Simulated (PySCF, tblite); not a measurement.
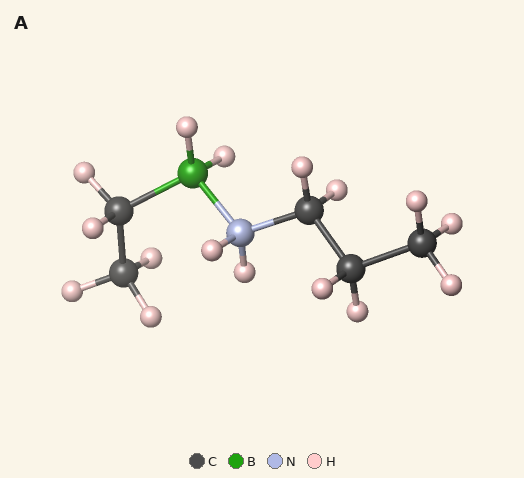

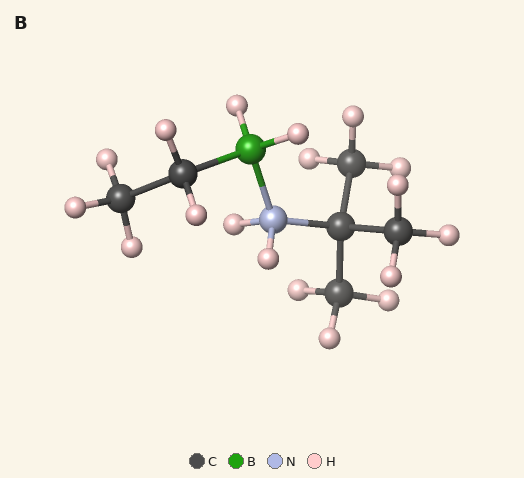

Two related species, optimised with GFN2-xTB; properties computed with PySCF 2.14.0. Both: charge 0, singlet.

Question: Identify both.

Answer: A is C5H16BN (CC[BH2-][NH2+]CCC), B is C6H18BN (CC[BH2-][NH2+]C(C)(C)C).

Compare them. With PBE0/pcSseg-1: dipole moment (D), HOMO–LUMO gap (eV), HOMO energy (Kohn–Sham orbital) (eV), shielding of N (ppm), Hirshfeld charge of N (e), IAO charge of N (e). With GFN2-xTB: mean N–B length (Å), mean N–C length (Å), mean N–H length (Å).

```csv
quantity,A,B
dipole moment (D),5.31,4.96
HOMO–LUMO gap (eV),7.76,7.70
HOMO energy (Kohn–Sham orbital) (eV),−7.18,−7.18
shielding of N (ppm),197.0,175.1
Hirshfeld charge of N (e),−0.04,−0.04
IAO charge of N (e),−0.27,−0.28
mean N–B length (Å),1.645,1.656
mean N–C length (Å),1.460,1.478
mean N–H length (Å),1.016,1.016
```

Each is one conformer, and GFN2-xTB frequency runs at these geometries show minima.

The geometry is semi-empirical. Around B such bond lengths and angles can be off by a tenth of an ångström or more and by several degrees, and values that hang on the shape move with them.

Wall-clock times with 23 to 26 atoms in the input: PBE0/pcSseg-1 NMR shielding in PySCF (2 runs), 30 to 45 s each. They ran on one thread of Intel Xeon Platinum 8488C. The hosts were shared with other jobs.
